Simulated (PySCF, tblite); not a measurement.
**C2H4AsO2−: a rotation path, then NMR shifts and spin-spin couplings on frames**

How do NMR shifts and spin-spin couplings of C2H4AsO2− (`O=C([O-])C[AsH2]`) change as the atoms move?

Computed with tblite 0.8.0 and PySCF 2.14.0, with density-fitted response routines of our own, on a single molecule in the gas phase. Atoms count from 0, in the outputs and in this text.

**1. Starting geometry**

9 atoms, charge -1, multiplicity 1; geometry from: GFN2-xTB.

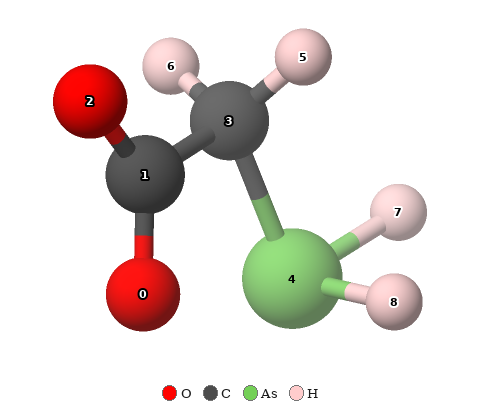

As it starts; oxygen red, carbon dark grey, arsenic green, hydrogen pink, atoms numbered.

**2. The rotation path with GFN2-xTB**

Job settings and geometry (Å):

```
{"job": {"kind": "neb", "xc": "GFN2-xTB", "basis": "xTB", "atoms": [2, 1, 3, 4], "turn": 120}, "charge": -1, "multiplicity": 1}
O      1.175017     0.849791    -1.194540
C      1.216658     0.669569     0.049991
O      2.009814     1.154561     0.855636
C      0.101477    -0.295830     0.550623
As    -0.822251    -0.647615    -1.129795
H     -0.518185     0.167338     1.325829
H      0.550157    -1.200457     0.979677
H     -2.085063    -1.315120    -0.450779
H     -1.614061     0.623755    -1.157342
```

Method: GFN2-xTB climbing-image nudged elastic band, gas phase.

The run is started by

```
$ OMP_NUM_THREADS=1 python probes_run.py task.json out
```

One launch serves the whole session: the jobs run in the order shown.

The program printed:

```text
image   E - E0 / eV
  0       0.0000
  1       0.0352
  2       0.1600
  3       0.2545
  4       0.2808
  5       0.2456
  6       0.1517
  7       0.0461
  8      -0.0000
```

The final band, with the dihedral O2–C1–C3–As4:

```
image  dihedral (°)  energy (eV)  energy (kcal/mol)
    0           178        0.000                0.0
    1           198        0.035                0.8
    2           221        0.160                3.7
    3           244        0.255                5.9
    4           268        0.281                6.5
    5           291        0.246                5.7
    6           313        0.152                3.5
    7           335        0.046                1.1
    8           358        0.000                0.0
```

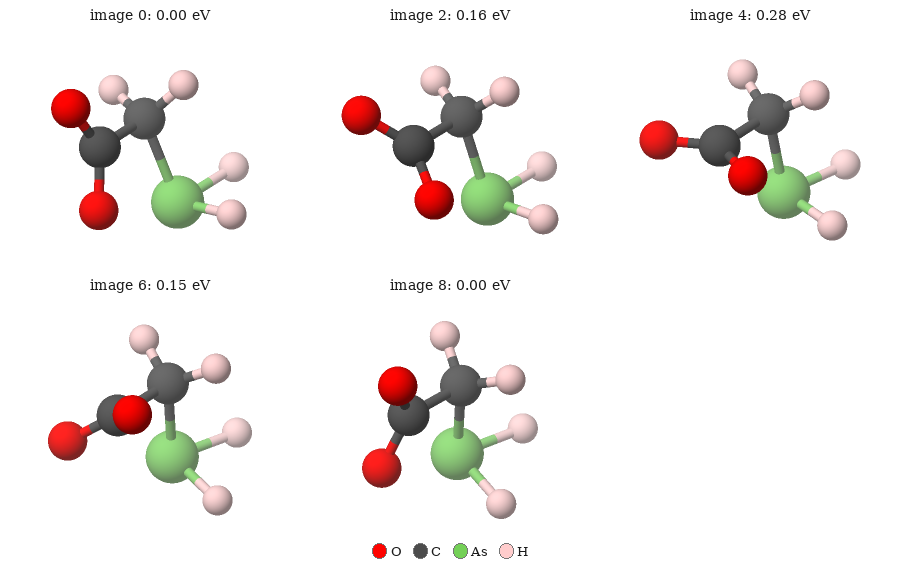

Images along the band.

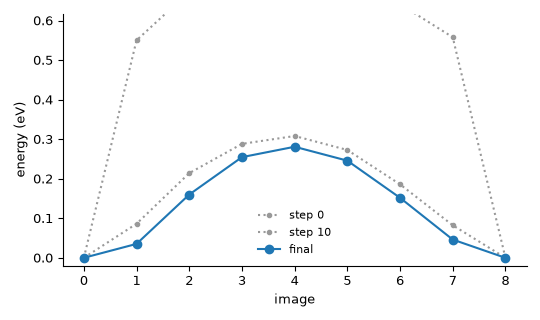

Energy along the band, early and final.

**3. Nuclear shieldings: image 0, PBE0/pcSseg-1**

Job settings and geometry (Å):

```
{"job": {"kind": "nmr", "xc": "PBE0", "basis": "pcSseg-1", "pop": false}, "charge": -1, "multiplicity": 1}
O      1.175000     0.849800    -1.194500
C      1.216700     0.669600     0.050000
O      2.009800     1.154600     0.855600
C      0.101500    -0.295800     0.550600
As    -0.822300    -0.647600    -1.129800
H     -0.518200     0.167300     1.325800
H      0.550200    -1.200500     0.979700
H     -2.085100    -1.315100    -0.450800
H     -1.614100     0.623800    -1.157300
```

Level: GIAO PBE0/pcSseg-1 NMR shielding, non-relativistic, gas phase.

The program printed:

```text
coarse grid: 37944 points
cycle   1  E = -2463.9815938872  dE = -1.566e-01  |g| = 1.249e+00  |ddm| = 2.870e+00
cycle   2  E = -2463.4050957410  dE =  5.765e-01  |g| = 2.020e+00  |ddm| = 4.272e+00
cycle   3  E = -2464.1952112108  dE = -7.901e-01  |g| = 2.953e-01  |ddm| = 3.686e+00
cycle   4  E = -2464.2085289400  dE = -1.332e-02  |g| = 1.565e-01  |ddm| = 3.698e-01
cycle   5  E = -2464.2122724467  dE = -3.744e-03  |g| = 7.414e-02  |ddm| = 1.834e-01
cycle   6  E = -2464.2132431001  dE = -9.707e-04  |g| = 1.694e-02  |ddm| = 6.897e-02
cycle   7  E = -2464.2133113190  dE = -6.822e-05  |g| = 3.529e-03  |ddm| = 1.767e-02
cycle   8  E = -2464.2133143369  dE = -3.018e-06  |g| = 9.030e-04  |ddm| = 4.350e-03
final grid: 79400 points
cycle   9  E = -2464.2133201782  dE = -2.001e-08  |g| = 1.049e-03  |ddm| = 2.937e-03
cycle  10  E = -2464.2133200505  dE =  1.278e-07  |g| = 1.327e-03  |ddm| = 2.119e-03
cycle  11  E = -2464.2133204122  dE = -3.618e-07  |g| = 2.289e-04  |ddm| = 1.111e-03
cycle  12  E = -2464.2133204219  dE = -9.671e-09  |g| = 3.316e-05  |ddm| = 2.081e-04
cycle  13  E = -2464.2133204221  dE = -1.792e-10  |g| = 1.084e-05  |ddm| = 3.338e-05
converged SCF energy = -2464.2133204221

GIAO shielding tensors (ppm)
atom      isotropic    diamagn.    paramagn.     s11        s22        s33       span
  0 O      -40.187     405.978    -446.165   -270.464    -52.736    202.638    473.101
  1 C       13.474     242.540    -229.066    -75.264     44.275     71.409    146.673
  2 O      -10.906     403.234    -414.141   -237.791    -67.100    272.172    509.963
  3 C      151.241     251.494    -100.253    102.589    159.098    192.035     89.445
  4 As    1819.217    2873.145   -1053.928   1673.806   1830.553   1953.292    279.485
  5 H       28.750      31.404      -2.654     24.061     27.550     34.640     10.580
  6 H       29.461      30.959      -1.499     25.708     28.217     34.458      8.750
  7 H       28.609      29.033      -0.424     21.894     23.900     40.034     18.140
  8 H       29.264      29.882      -0.618     22.439     24.961     40.392     17.953
```

It took 12 s on 1 thread of Arm Neoverse V1, shared host; peak memory 0.63 GiB.

Shifts follow as δ = σ(reference) − σ, with reference shieldings (ppm) from runs at the same level and on the same kind of geometry: ¹H TMS 31.72, ¹³C TMS 186.9, ¹⁷O H2O 336.1, ⁷⁵As AsH3 1989. The references are single molecules in the gas phase, so shifts against H2O, NH3, PH3, H3PO4 or CFCl3 are not on the usual liquid scales and can be off by tens of ppm. Shifts against hydride references such as AlH4− lie on their own scale. Each atom is listed at this fixed geometry, with no averaging over motion; a spectrum would average atoms that exchange fast.

```
atoms                                           environment  σ (ppm)  δ (ppm)
   C1                                    carboxylate carbon     13.5    173.5
   C3                 sp3 CH2 bonded to As, α to a carbonyl    151.2     35.7
   H7                    hydrogen on an arsenic bonded to C    28.61     3.11
   H5  hydrogen on an sp3 CH2 bonded to As, α to a carbonyl    28.75     2.97
   H8                    hydrogen on an arsenic bonded to C    29.26     2.45
   H6  hydrogen on an sp3 CH2 bonded to As, α to a carbonyl    29.46     2.26
   O0                                    carboxylate oxygen    -40.2    376.3
   O2                                    carboxylate oxygen    -10.9    347.0
  As4                              arsenic bonded to C, 2 H     1819      169
```

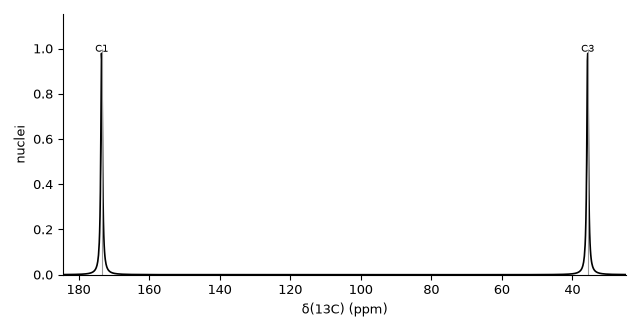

¹³C lines at the computed shifts, without couplings. Lines are broadened to a width of 0.55 ppm (Lorentzian).

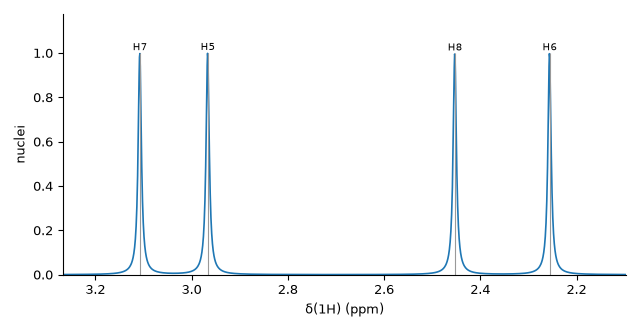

¹H lines at the computed shifts, without couplings. Lines are broadened to a width of 0.01 ppm (Lorentzian).

**4. J couplings: image 0, B3LYP/pcSseg-1+pcJ-1**

Settings changed since step 3:

```diff
@@ -1,2 +1,2 @@
-{"job": {"kind": "nmr", "xc": "PBE0", "basis": "pcSseg-1", "pop": false}, "charge": -1, "multiplicity": 1}
+{"job": {"kind": "j", "xc": "B3LYP", "basis": "pcJ-1"}, "charge": -1, "multiplicity": 1}
 O      1.175000     0.849800    -1.194500
```

Level: B3LYP/pcJ-1 As:pcSseg-1 indirect spin-spin coupling, non-relativistic, gas phase.

The program printed:

```text
coarse grid: 37944 points
cycle   1  E = -2464.5518567994  dE = -1.570e-01  |g| = 1.346e+00  |ddm| = 2.732e+00
cycle   2  E = -2463.5220756135  dE =  1.030e+00  |g| = 2.499e+00  |ddm| = 5.828e+00
cycle   3  E = -2464.7821920950  dE = -1.260e+00  |g| = 3.720e-01  |ddm| = 5.393e+00
cycle   4  E = -2464.8054203888  dE = -2.323e-02  |g| = 2.066e-01  |ddm| = 5.347e-01
cycle   5  E = -2464.8108688232  dE = -5.448e-03  |g| = 1.223e-01  |ddm| = 2.537e-01
cycle   6  E = -2464.8135131126  dE = -2.644e-03  |g| = 2.653e-02  |ddm| = 1.092e-01
cycle   7  E = -2464.8136644803  dE = -1.514e-04  |g| = 6.841e-03  |ddm| = 2.625e-02
cycle   8  E = -2464.8136750094  dE = -1.053e-05  |g| = 2.095e-03  |ddm| = 7.296e-03
cycle   9  E = -2464.8136760231  dE = -1.014e-06  |g| = 3.737e-04  |ddm| = 2.616e-03
final grid: 79400 points
cycle  10  E = -2464.8136456722  dE = -6.291e-08  |g| = 4.411e-04  |ddm| = 1.846e-03
cycle  11  E = -2464.8136456353  dE =  3.687e-08  |g| = 6.316e-04  |ddm| = 6.760e-04
cycle  12  E = -2464.8136457038  dE = -6.854e-08  |g| = 1.230e-04  |ddm| = 4.130e-04
cycle  13  E = -2464.8136457063  dE = -2.478e-09  |g| = 2.258e-05  |ddm| = 1.024e-04
cycle  14  E = -2464.8136457064  dE = -7.140e-11  |g| = 9.623e-06  |ddm| = 2.351e-05
converged SCF energy = -2464.8136457064

Indirect spin-spin couplings (Hz)
  i      j    bonds     total        FC       PSO       DSO        SD
  0 O    1 C    1     29.173    18.360    11.179    -0.168    -0.199
  0 O    2 O    2     -4.553     1.116    -7.686    -0.034     2.051
  0 O    3 C    2     -8.798    -9.720     1.069    -0.018    -0.129
  0 O    5 H    3     -0.296    -0.492     0.052     0.207    -0.063
  0 O    6 H    3     -0.664    -0.875     0.080     0.181    -0.050
  0 O    7 H    4    -12.522   -13.009    -0.094     0.540     0.040
  0 O    8 H    4     -1.778    -1.745     0.037    -0.097     0.026
  1 C    2 O    1     27.359    16.542    11.653    -0.136    -0.700
  1 C    3 C    1     41.974    41.473    -0.893     0.403     0.991
  1 C    5 H    2     -3.920    -4.208    -0.085     0.289     0.084
  1 C    6 H    2     -4.890    -5.218    -0.093     0.324     0.098
  1 C    7 H    3      4.037     4.490     0.160    -0.607    -0.007
  1 C    8 H    3      0.095     0.172    -0.126     0.072    -0.023
  2 O    3 C    2     -6.910    -7.673     0.984     0.001    -0.222
  2 O    5 H    3     -0.104    -0.105     0.026     0.030    -0.055
  2 O    6 H    3     -0.103    -0.105     0.027     0.041    -0.066
  3 C    5 H    1    141.338   138.756     0.962     1.261     0.359
  3 C    6 H    1    135.637   132.910     1.108     1.270     0.349
  3 C    7 H    2      1.385     1.457    -0.005    -0.070     0.004
  3 C    8 H    2     -1.865    -1.889     0.135    -0.147     0.035
  5 H    6 H    2    -14.169   -15.651     2.415    -1.245     0.312
  5 H    7 H    3      2.728     2.270    -0.296     0.699     0.056
  5 H    8 H    3      7.766     7.188    -0.384     0.894     0.068
  6 H    7 H    3     -0.198    -0.136     0.223    -0.306     0.021
  6 H    8 H    3     11.001    12.676     1.741    -3.423     0.006
  7 H    8 H    2    -10.547   -10.862     0.094     0.108     0.113
```

Run time: 76 s. Hardware: 1 thread of Arm Neoverse V1, shared host; peak memory 0.82 GiB.

Couplings of 1 Hz or more, nine at most for each number of bonds (isotopes 13C, 1H, 17O):

```
 pair  bonds  J (Hz)  Fermi contact (Hz)  dihedral (°)
C3–H5      1   141.3               138.8             –
C3–H6      1   135.6               132.9             –
C1–C3      1    42.0                41.5             –
O0–C1      1    29.2                18.4             –
C1–O2      1    27.4                16.5             –
H5–H6      2   -14.2               -15.7             –
H7–H8      2   -10.5               -10.9             –
O0–C3      2    -8.8                -9.7             –
O2–C3      2    -6.9                -7.7             –
C1–H6      2    -4.9                -5.2             –
O0–O2      2    -4.6                 1.1             –
C1–H5      2    -3.9                -4.2             –
C3–H8      2    -1.9                -1.9             –
C3–H7      2     1.4                 1.5             –
H6–H8      3    11.0                12.7           163
H5–H8      3     7.8                 7.2            40
C1–H7      3     4.0                 4.5          -167
H5–H7      3     2.7                 2.3           -47
O0–H7      4   -12.5               -13.0             –
O0–H8      4    -1.8                -1.7             –
```

The response was solved for the nuclei of C, H, O alone, so couplings that need other nuclei can be missing.

Quadrupole couplings from the field gradients of the same density:

```
atom  isotope  eQq/h (MHz)     η
 As4     75As       -196.0  0.40
  O2      17O        8.572  0.27
  O0      17O        7.150  0.54
```

**5. Nuclear shieldings: image 2, PBE0/pcSseg-1**

Job settings and geometry (Å):

```
{"job": {"kind": "nmr", "xc": "PBE0", "basis": "pcSseg-1", "pop": false}, "charge": -1, "multiplicity": 1}
O      0.902900     1.392900    -0.913600
C      1.235300     0.684700     0.061600
O      2.338100     0.591100     0.602600
C      0.067200    -0.220400     0.583700
As    -0.749200    -0.745700    -1.104300
H     -0.617600     0.365500     1.205000
H      0.444500    -1.066000     1.168900
H     -1.991800    -1.449000    -0.478700
H     -1.615700     0.452900    -1.296000
```

With the program's defaults for keys left out, this is: GIAO PBE0/pcSseg-1 NMR shielding, non-relativistic, gas phase.

The program printed:

```text
coarse grid: 37944 points
cycle   1  E = -2463.9777752621  dE = -1.612e-01  |g| = 1.254e+00  |ddm| = 2.848e+00
cycle   2  E = -2463.3382507747  dE =  6.395e-01  |g| = 2.079e+00  |ddm| = 4.841e+00
cycle   3  E = -2464.1943091093  dE = -8.561e-01  |g| = 2.780e-01  |ddm| = 4.322e+00
cycle   4  E = -2464.2079667044  dE = -1.366e-02  |g| = 1.254e-01  |ddm| = 3.660e-01
cycle   5  E = -2464.2102504556  dE = -2.284e-03  |g| = 7.111e-02  |ddm| = 1.587e-01
cycle   6  E = -2464.2111797443  dE = -9.293e-04  |g| = 1.917e-02  |ddm| = 6.784e-02
cycle   7  E = -2464.2112549917  dE = -7.525e-05  |g| = 4.567e-03  |ddm| = 1.866e-02
cycle   8  E = -2464.2112598429  dE = -4.851e-06  |g| = 1.095e-03  |ddm| = 5.149e-03
final grid: 79400 points
cycle   9  E = -2464.2112467727  dE =  4.503e-08  |g| = 1.328e-03  |ddm| = 3.038e-03
cycle  10  E = -2464.2112464362  dE =  3.365e-07  |g| = 1.865e-03  |ddm| = 2.783e-03
cycle  11  E = -2464.2112471370  dE = -7.008e-07  |g| = 3.906e-04  |ddm| = 1.580e-03
cycle  12  E = -2464.2112471651  dE = -2.814e-08  |g| = 4.945e-05  |ddm| = 3.524e-04
cycle  13  E = -2464.2112471656  dE = -4.329e-10  |g| = 1.069e-05  |ddm| = 4.727e-05
converged SCF energy = -2464.2112471656

GIAO shielding tensors (ppm)
atom      isotropic    diamagn.    paramagn.     s11        s22        s33       span
  0 O      -16.714     407.819    -424.533   -245.857    -50.442    246.159    492.016
  1 C       13.829     242.603    -228.775    -75.010     48.015     68.481    143.491
  2 O      -31.184     403.617    -434.801   -245.634    -78.439    230.521    476.155
  3 C      154.871     250.500     -95.629    108.635    160.757    195.221     86.586
  4 As    1781.079    2874.053   -1092.973   1622.325   1745.829   1975.084    352.760
  5 H       28.468      31.163      -2.695     24.932     26.934     33.539      8.607
  6 H       30.207      31.556      -1.349     25.213     29.093     36.315     11.102
  7 H       28.743      29.244      -0.500     21.969     24.080     40.181     18.213
  8 H       28.756      30.116      -1.360     21.460     24.668     40.140     18.680
```

It took 10 s on 1 thread of Arm Neoverse V1, shared host; peak memory 0.67 GiB.

Key values: δ C1 173.1, C3 32.1, O2 367.3, O0 352.8, H5 3.25, H7 2.97 ppm.

**6. J couplings: image 2, B3LYP/pcSseg-1+pcJ-1**

Settings changed since step 5:

```diff
@@ -1,2 +1,2 @@
-{"job": {"kind": "nmr", "xc": "PBE0", "basis": "pcSseg-1", "pop": false}, "charge": -1, "multiplicity": 1}
+{"job": {"kind": "j", "xc": "B3LYP", "basis": "pcJ-1"}, "charge": -1, "multiplicity": 1}
 O      0.902900     1.392900    -0.913600
```

Method: B3LYP/pcJ-1 As:pcSseg-1 indirect spin-spin coupling, non-relativistic, gas phase.

The program printed:

```text
coarse grid: 37944 points
cycle   1  E = -2464.5483532818  dE = -1.609e-01  |g| = 1.351e+00  |ddm| = 2.715e+00
cycle   2  E = -2462.8305327021  dE =  1.718e+00  |g| = 2.932e+00  |ddm| = 1.012e+01
cycle   3  E = -2464.7674318033  dE = -1.937e+00  |g| = 4.095e-01  |ddm| = 9.868e+00
cycle   4  E = -2464.8032630356  dE = -3.583e-02  |g| = 2.059e-01  |ddm| = 6.885e-01
cycle   5  E = -2464.8081728039  dE = -4.910e-03  |g| = 1.399e-01  |ddm| = 2.636e-01
cycle   6  E = -2464.8116788470  dE = -3.506e-03  |g| = 3.624e-02  |ddm| = 1.299e-01
cycle   7  E = -2464.8119183554  dE = -2.395e-04  |g| = 8.945e-03  |ddm| = 3.103e-02
cycle   8  E = -2464.8119351636  dE = -1.681e-05  |g| = 3.524e-03  |ddm| = 1.083e-02
cycle   9  E = -2464.8119381808  dE = -3.017e-06  |g| = 5.898e-04  |ddm| = 3.975e-03
final grid: 79400 points
cycle  10  E = -2464.8119002167  dE =  9.290e-09  |g| = 8.279e-04  |ddm| = 1.767e-03
cycle  11  E = -2464.8118999948  dE =  2.219e-07  |g| = 1.378e-03  |ddm| = 1.350e-03
cycle  12  E = -2464.8119003376  dE = -3.428e-07  |g| = 1.332e-04  |ddm| = 9.016e-04
cycle  13  E = -2464.8119003406  dE = -2.964e-09  |g| = 1.536e-05  |ddm| = 1.438e-04
cycle  14  E = -2464.8119003406  dE = -2.865e-11  |g| = 7.945e-06  |ddm| = 2.014e-05
converged SCF energy = -2464.8119003406

Indirect spin-spin couplings (Hz)
  i      j    bonds     total        FC       PSO       DSO        SD
  0 O    1 C    1     28.765    18.262    10.933    -0.160    -0.271
  0 O    2 O    2     -4.643     0.911    -7.441    -0.037     1.924
  0 O    3 C    2     -9.397   -10.373     1.102    -0.017    -0.109
  0 O    5 H    3      0.309     0.215     0.085     0.047    -0.038
  0 O    6 H    3     -1.696    -2.012     0.092     0.277    -0.054
  0 O    7 H    4     -5.134    -5.467    -0.120     0.445     0.008
  0 O    8 H    4     -2.737    -2.760     0.257    -0.224    -0.010
  1 C    2 O    1     27.468    16.742    11.540    -0.138    -0.676
  1 C    3 C    1     41.466    40.991    -0.906     0.402     0.979
  1 C    5 H    2     -4.029    -4.362    -0.087     0.330     0.090
  1 C    6 H    2     -4.152    -4.254    -0.209     0.271     0.040
  1 C    7 H    3      5.682     6.168     0.155    -0.637    -0.004
  1 C    8 H    3     -0.761    -0.539    -0.129    -0.066    -0.027
  2 O    3 C    2     -9.109    -9.562     0.720    -0.002    -0.265
  2 O    5 H    3     -0.398    -0.484     0.004     0.152    -0.071
  2 O    6 H    3     -0.145    -0.128     0.086    -0.051    -0.052
  2 O    8 H    4      0.197    -0.040    -0.064     0.245     0.057
  3 C    5 H    1    138.521   135.838     1.037     1.275     0.371
  3 C    6 H    1    142.027   139.552     0.846     1.266     0.363
  3 C    7 H    2     -0.217    -0.163     0.065    -0.126     0.007
  3 C    8 H    2     -0.784    -0.837     0.220    -0.206     0.040
  5 H    6 H    2    -10.853   -12.287     2.499    -1.346     0.281
  5 H    7 H    3      3.156     2.858    -0.181     0.436     0.043
  5 H    8 H    3     10.057     9.363    -0.516     1.129     0.081
  6 H    7 H    3      0.768     0.726     0.148    -0.139     0.034
  6 H    8 H    3     10.230    11.900     1.706    -3.383     0.007
  7 H    8 H    2    -11.945   -12.196     0.151    -0.019     0.118
```

Wall time 76 s (1 thread of Arm Neoverse V1, shared host); peak memory 0.82 GiB.

In short: J(C3,H5) 140.3 Hz, J(C1,C3) 41.5 Hz, J(O0,C1) 28.1 Hz (means over like pairs).

**7. Shielding tensors: image 4, PBE0/pcSseg-1**

Job settings and geometry (Å):

```
{"job": {"kind": "nmr", "xc": "PBE0", "basis": "pcSseg-1", "pop": false}, "charge": -1, "multiplicity": 1}
O      0.852200     1.837500    -0.376800
C      1.190800     0.728200     0.055500
O      2.299000     0.178100     0.033700
C      0.015200    -0.154400     0.629900
As    -0.644300    -0.939300    -1.017200
H     -0.739600     0.452100     1.136800
H      0.413800    -0.919900     1.301700
H     -1.995900    -1.460600    -0.457900
H     -1.377600     0.284300    -1.476500
```

Method: GIAO PBE0/pcSseg-1 NMR shielding, non-relativistic, gas phase.

The program printed:

```text
coarse grid: 37944 points
cycle   1  E = -2463.9714772153  dE = -1.636e-01  |g| = 1.261e+00  |ddm| = 2.834e+00
cycle   2  E = -2462.7710990722  dE =  1.200e+00  |g| = 2.434e+00  |ddm| = 6.420e+00
cycle   3  E = -2464.1737413615  dE = -1.403e+00  |g| = 3.416e-01  |ddm| = 6.198e+00
cycle   4  E = -2464.2039468737  dE = -3.021e-02  |g| = 1.107e-01  |ddm| = 5.718e-01
cycle   5  E = -2464.2063180129  dE = -2.371e-03  |g| = 5.109e-02  |ddm| = 1.337e-01
cycle   6  E = -2464.2069332401  dE = -6.152e-04  |g| = 1.390e-02  |ddm| = 5.268e-02
cycle   7  E = -2464.2069685023  dE = -3.526e-05  |g| = 7.098e-03  |ddm| = 1.716e-02
cycle   8  E = -2464.2069782365  dE = -9.734e-06  |g| = 2.277e-03  |ddm| = 7.369e-03
final grid: 79400 points
cycle   9  E = -2464.2069962361  dE =  3.099e-06  |g| = 4.743e-03  |ddm| = 5.588e-03
cycle  10  E = -2464.2069809894  dE =  1.525e-05  |g| = 1.028e-02  |ddm| = 1.096e-02
cycle  11  E = -2464.2070003690  dE = -1.938e-05  |g| = 3.596e-04  |ddm| = 7.524e-03
cycle  12  E = -2464.2070004002  dE = -3.119e-08  |g| = 4.376e-05  |ddm| = 3.961e-04
cycle  13  E = -2464.2070004005  dE = -2.929e-10  |g| = 6.517e-06  |ddm| = 3.476e-05
converged SCF energy = -2464.2070004005

GIAO shielding tensors (ppm)
atom      isotropic    diamagn.    paramagn.     s11        s22        s33       span
  0 O      -13.766     406.574    -420.340   -210.158    -67.633    236.494    446.651
  1 C       15.802     243.713    -227.911    -74.433     59.748     62.092    136.526
  2 O      -16.071     405.097    -421.167   -204.626    -60.106    216.520    421.145
  3 C      155.412     249.876     -94.464    116.757    158.105    191.374     74.617
  4 As    1705.023    2874.543   -1169.520   1500.308   1664.102   1950.660    450.352
  5 H       29.161      31.530      -2.369     25.491     27.532     34.458      8.967
  6 H       30.033      31.478      -1.445     26.862     28.123     35.114      8.251
  7 H       28.547      29.157      -0.610     21.816     24.264     39.560     17.744
  8 H       28.325      29.862      -1.536     20.837     24.838     39.301     18.464
```

It took 10 s on 1 thread of Arm Neoverse V1, shared host; peak memory 0.67 GiB.

In short: δ C1 171.1, C3 31.5, O2 352.1, O0 349.8, H8 3.39, H7 3.17 ppm.

(Continued in part 2 of 2.)
